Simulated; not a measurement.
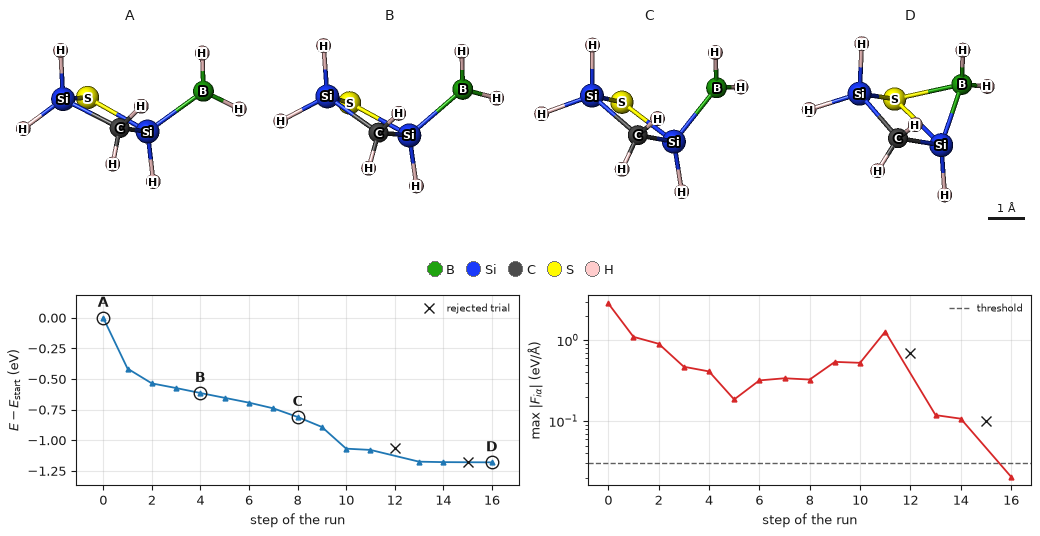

Frames of a relaxation of CH$_{7}$BSSi$_{2}$ (coarse preliminary run), marked on the history of the run. The picture is a ball-and-stick view, seen at a tilt.

The start comes from a force field.

All numbers below come from RKS PBE-D4/def2-SVP. Set-up: force threshold 0.03 eV/Å; at most 200 steps.

### What happens along the run?

The largest move after the best rigid fit is that of an H atom, 1.36 Å. Largest moves by element: H 1.36 Å, S 0.77 Å, Si 0.72 Å, B 0.69 Å, C 0.40 Å. Some distances before and after: B–S 3.395 → 2.047 Å, S–Si 2.167 → 2.339 Å, B–H 1.115 → 1.219 Å, H–Si 1.402 → 1.501 Å. Bond angles that change, for instance: B–Si–S 111.2° → 56.0°, B–Si–H 117.3° → 130.7°, H–Si–H 119.3° → 111.1°. Over 14 accepted moves (16 points after the start) the energy falls by 1.179 eV. Largest force component: 2.9 eV/Å at the start, 0.021 eV/Å at the end. The line search rejected the trial steps at points 12, 15 of the run, counted from 0. From step 0 to 4: an H atom moves most (0.47 Å), energy −0.613 eV. From step 4 to 8: an H atom moves most (0.65 Å), energy −0.196 eV. From step 8 to 16: the B atom moves most (0.44 Å), energy −0.370 eV.

Timing: the run behind this (12 atoms in its input) needed 26 s (wall time) on 4 threads of Arm Neoverse V1. The command was `dft run in.yaml --threads 4 --pin off --events-out ev --progress --plain --max-ram 10444MiB`. The host was shared, so the time is rough. The program was a development build.
